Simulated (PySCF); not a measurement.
# BH12N3Si3 (SMILES N[SiH2]NBN([SiH3])[SiH3]): what the fields show

Input

```
{"job": {"kind": "uv", "xc": "CAM-B3LYP", "basis": "def2-SVPD", "nstates": 8, "ntriplets": 3}, "charge": 0, "multiplicity": 1}
N      3.518466     0.698921     0.504099
Si     2.621857    -0.337459    -0.549168
N      0.977855     0.033864    -0.160052
B     -0.190216    -0.601858    -0.609229
N     -1.501004    -0.153769    -0.249080
Si    -2.918241    -1.009555    -0.805324
Si    -1.713922     1.232899     0.790272
H      3.317066     0.661016     1.491229
H      4.515102     0.741574     0.369743
H      2.838548    -1.780592    -0.359892
H      3.000993     0.067720    -1.907759
H      0.857788     0.856296     0.411336
H     -0.062356    -1.540454    -1.301522
H     -2.519728    -2.037707    -1.760035
H     -3.812552    -0.040409    -1.448104
H     -3.582783    -1.621059     0.353097
H     -1.088855     0.980576     2.096685
H     -1.117568     2.424090     0.170387
H     -3.150252     1.435155     0.971021
```

Launched as:

```sh
OMP_NUM_THREADS=1 python probes_run.py task.json out
```

Geometry: GFN2-xTB.

Computed with CAM-B3LYP/def2-SVPD, SCF density, gas phase (PySCF 2.14.0).

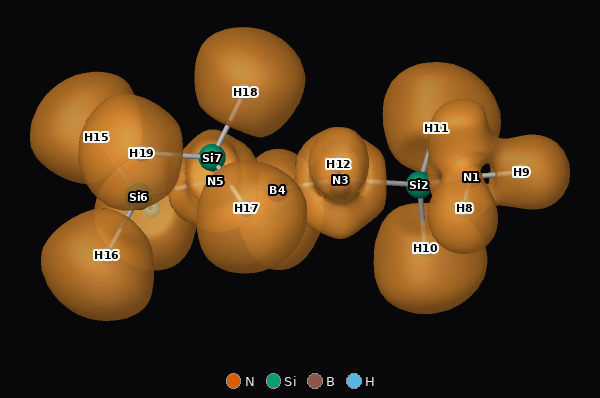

Figure 1. Isosurface of the ELF at 0.75 (orange), seen from one side. Core shells and regions of very low density are left out.

Identify the bonds, lone pairs and shells in this picture.

Answer. At this value the surface marks out nine regions around hydrogen nuclei, one region on N in which the atom's valence shell and bonds are merged and two joined regions spread over several atoms (H, N), in which their bonds and any lone pairs are merged. Along the contacts the grid gives the following. B–N (1.40 Å): the ELF peaks at about 0.95 between the atoms (a polar covalent bond). Si–N (1.73 Å): the ELF peaks at about 0.95 between the atoms; a polar covalent bond.

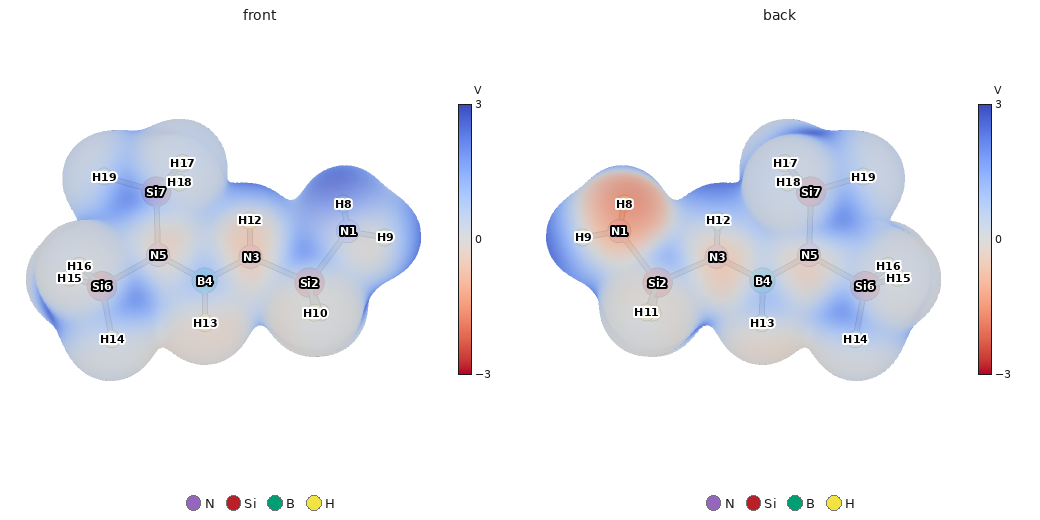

Figure 2. The electrostatic potential painted on the density surface at 0.004 e/bohr³, seen from the front and from behind; red is negative and blue positive.

Which sites attract a positive test charge, and which a negative one?

Answer. A positive charge is drawn to the negative regions and a negative charge to the positive ones. The most negative region (about −1.4 V) lies over N1, the most positive (about +2.3 V) over the H and Si atoms. N1 is a likely acceptor of a hydrogen bond.

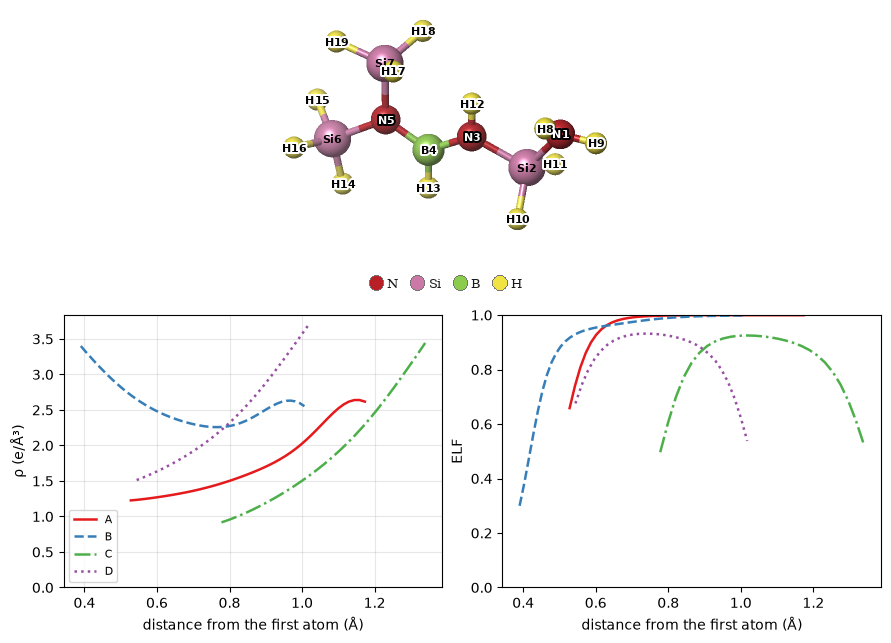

Figure 3. Total electron density and electron localisation function along straight lines between neighbouring atoms. The curves leave out the atomic cores. The structure is drawn too.

Which curve belongs to which contact (B–H, B–N, N–H and Si–N)? The first atom named is at distance zero.

Answer. Curve A: B–H (1.17 Å): ρ is about 1.3 e/Å³ halfway; the ELF climbs to about 1 towards the hydrogen, as it does in any bond to H: an ordinary covalent bond to hydrogen. Curve B: N–H (1.01 Å): ρ at the midpoint is about 2.8 e/Å³; the ELF climbs to about 1 towards the hydrogen: a covalent bond by its length. Curve C: Si–N (1.73 Å): ρ at the midpoint is about 1.1 e/Å³; the ELF peaks at about 0.95 between the atoms (a polar covalent bond). Curve D: B–N (1.40 Å): ρ is about 1.9 e/Å³ halfway; the ELF peaks at about 0.95 between the atoms (a polar covalent bond).

Time and hardware: the TDDFT CAM-B3LYP/def2-SVPD run behind this (19 atoms in its input) took 94 s of wall time on one thread of Arm Neoverse V1, with a peak memory of 1.1 GiB. The host was shared, so the time is rough.
